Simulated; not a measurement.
# BSiH3OF2 (charge −1): geometry relaxation (part 1 of 2)

- system: BSiH3OF2, charge −1, multiplicity 2
- method: r2SCAN/def2-SVP, UKS

The geometry comes from this level: PBE0-D4/def2-TZVP. Figures and captions count atoms from 1; the log counts them from 0 in places.

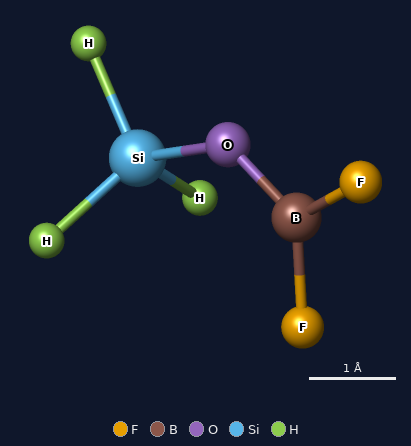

*The input geometry (ball-and-stick view, seen at a tilt).*

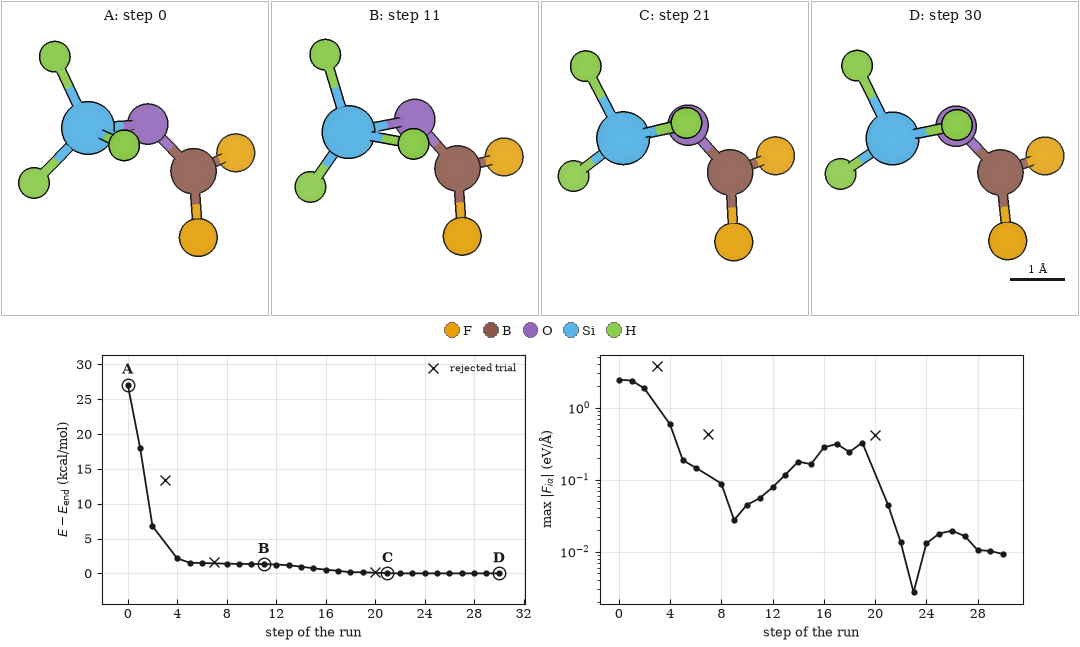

*Frames of the relaxation (ball-and-stick view, seen at a tilt) above the curves, on which the letters mark them (the first geometry is step 0 here and step 1 in the log).*

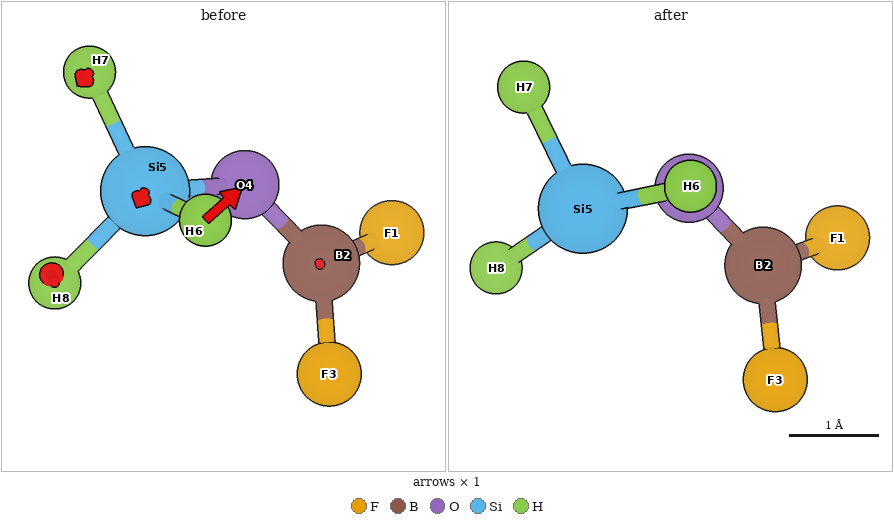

*Before (left) and after (right) the relaxation, at one scale (ball-and-stick view, seen at a tilt). The red arrows give the displacements, at true length.*

The largest moves after the best rigid fit, 0.58 Å, are those of H6 and H8. By element the largest moves are H 0.58 Å, Si 0.30 Å, B 0.10 Å, O 0.08 Å, F 0.07 Å. Among the contacts that change: O4–Si5 1.661 → 1.827 Å, Si5–H6 1.483 → 1.590 Å, Si5–H7 1.479 → 1.524 Å, F1–B2 1.319 → 1.358 Å. Among the angles that change: H6–Si5–H8 110.2° → 162.7°, O4–Si5–H6 109.6° → 87.3°, H6–Si5–H7 110.5° → 98.6°. The energy falls by 27.1 kcal/mol in 30 geometry steps. The largest force component goes from 2.5 to 0.0092 eV/Å. The line search rejected the trial steps at points 3, 7, 20 (counted from 0) and went back. (Atoms are counted from 1 in the order of the input.)

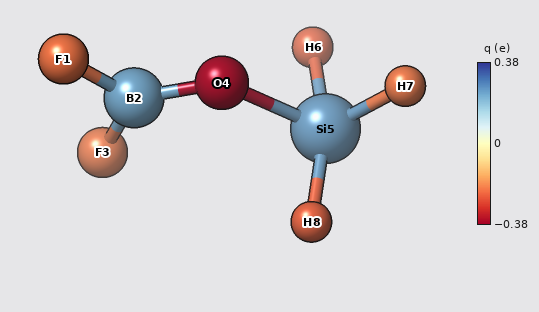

*Mulliken charges, as the colour of each atom (ball-and-stick view, seen at a tilt; atoms are numbered from 1 in the order of the input).*

By element: F −0.21, B +0.23, O −0.36, Si +0.24 and H −0.24 to −0.21 e.

These pictures come from the run below.

Input:
```yaml
basis:
  gaussian:
    orbitals: def2-SVP
crystal:
  periodic: [false, false, false]
  atoms:
    - {symbol: F, position_ang: [1.644600, -1.936200, 1.091800]}
    - {symbol: B, position_ang: [0.585700, -1.261700, 0.687700]}
    - {symbol: F, position_ang: [-0.607700, -1.793900, 0.922400]}
    - {symbol: O, position_ang: [0.726600, -0.084400, 0.064800]}
    - {symbol: Si, position_ang: [-0.345100, 1.014900, -0.568200]}
    - {symbol: H, position_ang: [-1.234600, 1.517600, 0.506100]}
    - {symbol: H, position_ang: [0.469500, 2.116500, -1.124900]}
    - {symbol: H, position_ang: [-1.146900, 0.370000, -1.635500]}
total_charge: -1
magnetization:
  spin_polarized: true
  initial_magnetization: 1
hamiltonian:
  xc: {name: r2SCAN}
relax: {}
```

Launched with:
```bash
dft run in.yaml --threads 1 --pin off --max-ram 3480MiB --events-out events.jsonl --progress --plain --runs-dir runs
```

Output:
```
The last accepted step is kept in runs//last_step.txt (removed where the run ends without a failure and the disk answers)
Functional definition: r2SCAN
  name "r2SCAN"
  parameter k0 = 0.174
  parameter k1 = 0.065
  parameter a1 = 4.9479
  exchange = r2scan_x(k0 = k0, k1 = k1, a1 = a1)
  correlation = r2scan_c
963 factors; their error is unknown
mean field evaluation 1: about -16071.1264 eV, gradient 2.2e1 eV
mean field evaluation 2: about -16064.8914 eV, gradient 4.2e1 eV
mean field evaluation 4: about -16073.7098 eV, gradient 1.9e0 eV
mean field evaluation 8: about -16073.7331 eV, gradient 9.5e-2 eV
mean field evaluation 16: about -16073.6749 eV, gradient 1.6e-4 eV
mean field evaluation 32: about -16072.8704 eV, gradient 2.8e0 eV
mean field -16073.67488867 eV, -590.6966570303 hartree, gradient 1.5e-5 eV, S^2 0.753696; 3 other end points of the search recorded, 0 dependent functions left out
the calculation of the forces begins
reference -16073.67490065 eV, -590.6966574709 hartree; 25, 24 occupied and 64, 65 virtual orbitals, 963 factors
relax step   1: F+E_penalty+E_count = -16073.67488867 eV  Δ(F+E_penalty+E_count) = +0.000e0 eV  max|allowed force component| = 2.454e0 eV/Å  Δτ_max = 0.0000 Å  (77 SCF iters, accepted)
these checks for a lower state are left out or cut short: starts, cluster_reference, orbital_swaps, neighbouring_geometries, increment
963 factors; their error is unknown
mean field -16074.06866381 eV, -590.7111280001 hartree, gradient 2.6e-5 eV, S^2 0.752445; 0 other end points of the search recorded, 0 dependent functions left out
[... from here on the field's lines of each further geometry are left out, up to the last ...]
relax step   2: F+E_penalty+E_count = -16074.06866381 eV  Δ(F+E_penalty+E_count) = -3.938e-1 eV  max|allowed force component| = 2.389e0 eV/Å  Δτ_max = 0.0824 Å  (40 SCF iters, accepted)
relax step   3: F+E_penalty+E_count = -16074.55553535 eV  Δ(F+E_penalty+E_count) = -4.869e-1 eV  max|allowed force component| = 1.858e0 eV/Å  Δτ_max = 0.1566 Å  (38 SCF iters, accepted)
relax step   4: F+E_penalty+E_count = -16074.26522915 eV  Δ(F+E_penalty+E_count) = +2.903e-1 eV  max|allowed force component| = 3.827e0 eV/Å  Δτ_max = 0.2000 Å  (39 SCF iters, rejected (line search))
relax step   5: F+E_penalty+E_count = -16074.75642885 eV  Δ(F+E_penalty+E_count) = -2.009e-1 eV  max|allowed force component| = 5.870e-1 eV/Å  Δτ_max = 0.0991 Å  (34 SCF iters, accepted)
relax step   6: F+E_penalty+E_count = -16074.78271027 eV  Δ(F+E_penalty+E_count) = -2.628e-2 eV  max|allowed force component| = 1.863e-1 eV/Å  Δτ_max = 0.0527 Å  (34 SCF iters, accepted)
relax step   7: F+E_penalty+E_count = -16074.78521356 eV  Δ(F+E_penalty+E_count) = -2.503e-3 eV  max|allowed force component| = 1.471e-1 eV/Å  Δτ_max = 0.0120 Å  (36 SCF iters, accepted)
relax step   8: F+E_penalty+E_count = -16074.78052195 eV  Δ(F+E_penalty+E_count) = +4.692e-3 eV  max|allowed force component| = 4.368e-1 eV/Å  Δτ_max = 0.0531 Å  (35 SCF iters, rejected (line search))
relax step   9: F+E_penalty+E_count = -16074.78919490 eV  Δ(F+E_penalty+E_count) = -3.981e-3 eV  max|allowed force component| = 8.849e-2 eV/Å  Δτ_max = 0.0264 Å  (34 SCF iters, accepted)
relax step  10: F+E_penalty+E_count = -16074.79057074 eV  Δ(F+E_penalty+E_count) = -1.376e-3 eV  max|allowed force component| = 2.744e-2 eV/Å  Δτ_max = 0.0280 Å  (34 SCF iters, accepted)
relax step  11: F+E_penalty+E_count = -16074.79122923 eV  Δ(F+E_penalty+E_count) = -6.585e-4 eV  max|allowed force component| = 4.470e-2 eV/Å  Δτ_max = 0.0244 Å  (34 SCF iters, accepted)
relax step  12: F+E_penalty+E_count = -16074.79197800 eV  Δ(F+E_penalty+E_count) = -7.488e-4 eV  max|allowed force component| = 5.527e-2 eV/Å  Δτ_max = 0.0309 Å  (33 SCF iters, accepted)
relax step  13: F+E_penalty+E_count = -16074.79433289 eV  Δ(F+E_penalty+E_count) = -2.355e-3 eV  max|allowed force component| = 7.836e-2 eV/Å  Δτ_max = 0.0766 Å  (32 SCF iters, accepted)
relax step  14: F+E_penalty+E_count = -16074.79907465 eV  Δ(F+E_penalty+E_count) = -4.742e-3 eV  max|allowed force component| = 1.172e-1 eV/Å  Δτ_max = 0.0733 Å  (34 SCF iters, accepted)
relax step  15: F+E_penalty+E_count = -16074.80732807 eV  Δ(F+E_penalty+E_count) = -8.253e-3 eV  max|allowed force component| = 1.784e-1 eV/Å  Δτ_max = 0.0639 Å  (35 SCF iters, accepted)
relax step  16: F+E_penalty+E_count = -16074.81787505 eV  Δ(F+E_penalty+E_count) = -1.055e-2 eV  max|allowed force component| = 1.642e-1 eV/Å  Δτ_max = 0.0375 Å  (34 SCF iters, accepted)
relax step  17: F+E_penalty+E_count = -16074.82665413 eV  Δ(F+E_penalty+E_count) = -8.779e-3 eV  max|allowed force component| = 2.802e-1 eV/Å  Δτ_max = 0.1951 Å  (34 SCF iters, accepted)
relax step  18: F+E_penalty+E_count = -16074.83352170 eV  Δ(F+E_penalty+E_count) = -6.868e-3 eV  max|allowed force component| = 3.144e-1 eV/Å  Δτ_max = 0.1155 Å  (33 SCF iters, accepted)
relax step  19: F+E_penalty+E_count = -16074.84226074 eV  Δ(F+E_penalty+E_count) = -8.739e-3 eV  max|allowed force component| = 2.430e-1 eV/Å  Δτ_max = 0.0872 Å  (32 SCF iters, accepted)
relax step  20: F+E_penalty+E_count = -16074.84230899 eV  Δ(F+E_penalty+E_count) = -4.825e-5 eV  max|allowed force component| = 3.276e-1 eV/Å  Δτ_max = 0.0507 Å  (32 SCF iters, accepted)
relax step  21: F+E_penalty+E_count = -16074.83930433 eV  Δ(F+E_penalty+E_count) = +3.005e-3 eV  max|allowed force component| = 4.245e-1 eV/Å  Δτ_max = 0.0883 Å  (32 SCF iters, rejected (line search))
relax step  22: F+E_penalty+E_count = -16074.84860828 eV  Δ(F+E_penalty+E_count) = -6.299e-3 eV  max|allowed force component| = 4.508e-2 eV/Å  Δτ_max = 0.0349 Å  (34 SCF iters, accepted)
Warning: the write of the structure of step 22 to runs//last_step.txt failed: the volume did not answer in time. The run goes on, and a later step's structure is written to that file if the write then succeeds; a later failure is not reported unless the run fails and its write behind the last step failed, which its closing line then says, as it does wherever the file stays. Before this write this run had last written the structure of step 20 to the file
relax step  23: F+E_penalty+E_count = -16074.84943665 eV  Δ(F+E_penalty+E_count) = -8.284e-4 eV  max|allowed force component| = 1.341e-2 eV/Å  Δτ_max = 0.0369 Å  (34 SCF iters, accepted)
relax step  24: F+E_penalty+E_count = -16074.84949677 eV  Δ(F+E_penalty+E_count) = -6.013e-5 eV  max|allowed force component| = 2.723e-3 eV/Å  Δτ_max = 0.0113 Å  (34 SCF iters, accepted)
relax step  25: F+E_penalty+E_count = -16074.84953388 eV  Δ(F+E_penalty+E_count) = -3.711e-5 eV  max|allowed force component| = 1.298e-2 eV/Å  Δτ_max = 0.0200 Å  (32 SCF iters, accepted)
relax step  26: F+E_penalty+E_count = -16074.84954856 eV  Δ(F+E_penalty+E_count) = -1.468e-5 eV  max|allowed force component| = 1.785e-2 eV/Å  Δτ_max = 0.0102 Å  (34 SCF iters, accepted)
relax step  27: F+E_penalty+E_count = -16074.84956729 eV  Δ(F+E_penalty+E_count) = -1.873e-5 eV  max|allowed force component| = 1.949e-2 eV/Å  Δτ_max = 0.0170 Å  (32 SCF iters, accepted)
relax step  28: F+E_penalty+E_count = -16074.84957639 eV  Δ(F+E_penalty+E_count) = -9.095e-6 eV  max|allowed force component| = 1.642e-2 eV/Å  Δτ_max = 0.0076 Å  (33 SCF iters, accepted)
relax step  29: F+E_penalty+E_count = -16074.84958220 eV  Δ(F+E_penalty+E_count) = -5.809e-6 eV  max|allowed force component| = 1.051e-2 eV/Å  Δτ_max = 0.0018 Å  (24 SCF iters, accepted)
relax step  30: F+E_penalty+E_count = -16074.84958221 eV  Δ(F+E_penalty+E_count) = -1.502e-8 eV  max|allowed force component| = 1.020e-2 eV/Å  Δτ_max = 0.0002 Å  (23 SCF iters, accepted)
the calculation of the forces begins
reference -16074.84959415 eV, -590.7398266608 hartree; 25, 24 occupied and 64, 65 virtual orbitals, 963 factors
```

Time and hardware: the run behind this (8 atoms in its input) took 3.4 min on one thread of Intel Xeon Platinum 8375C (Ice Lake). The host was shared, and the program was a development build.
